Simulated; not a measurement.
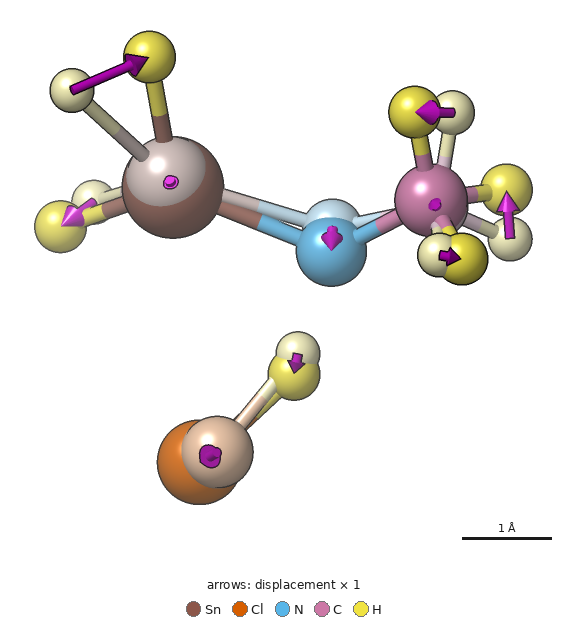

A constrained relaxation of CH6ClNSn. The starting structure is drawn faded, the final one solid; purple arrows show the displacements, at their true length. The two geometries are superimposed by the best rigid fit.

A ball-and-stick model, seen at a tilt.

The reaction that was planned forms Cl2–H5 and breaks Sn1–Cl2, N3–H5 (atoms numbered from 1 in input order).

Theory: RKS PBE0-D4/def2-SVP. (held fixed: the distance between atoms 2 (Cl) and 5 (H), the distance between atoms 1 (Sn) and 2 (Cl), the distance between atoms 3 (N) and 5 (H), counting from 1; force threshold 0.04 eV/Å; at most 150 steps)

### Describe the change and its energy.

Over 10 geometry steps the energy falls by 6.63 kcal/mol. Largest force component left free by the constraints: 0.97 eV/Å at the start, 0.026 eV/Å at the end. The atom that moves furthest after the best rigid fit is an H atom (1.02 Å). Largest moves by element: H 1.02 Å, Cl 0.42 Å, N 0.31 Å, Sn 0.18 Å, C 0.14 Å. Among the contacts that change: H–Sn 1.841 → 1.727 Å, H–Sn 2.463 → 2.521 Å, H–Sn 1.717 → 1.691 Å, N–Sn 1.951 → 1.930 Å. Bond angles that change, for instance: N–Sn–H 144.5° → 117.1°, N–Sn–H 107.0° → 127.2°, H–Sn–H 106.6° → 114.3°. Among other motions, groups turn about C–N by about 45°. The run took 9 s on 8 threads of Intel Xeon 6975P-C, on a shared host.
